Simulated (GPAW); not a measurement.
# What passes: BN in line between two Na chains

The transmission of BN in line between two Na chains, at zero bias (PBE in GPAW, DZP basis). The grey steps count the channels that the perfect lead has open at each energy, the most that could pass. Where they leave the plot they lie above its upper end. Both spins are treated alike.

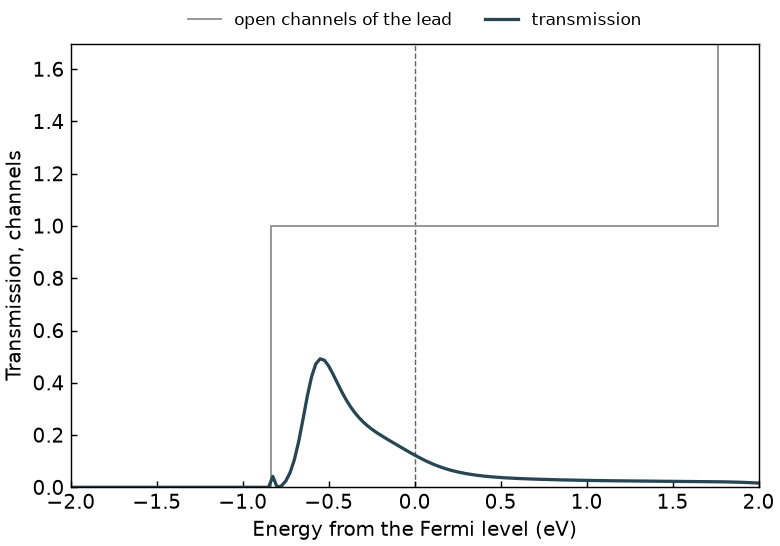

At the Fermi level the lead offers one channel for each spin, of which 0.123 gets through. That makes a conductance of 0.123 G₀ (G₀ = 2e²/h). The leads are straight, evenly spaced chains, which a free chain of such atoms needn't be.

Values given without a source come from calculations.

The run (GPAW, transmission, PBE, LCAO, Na14BN, 16 atoms, k-mesh 1×1×2, basis dzp, transverse mesh 1×1) took 2.8 min on 1 thread of Arm Neoverse V2, shared host.
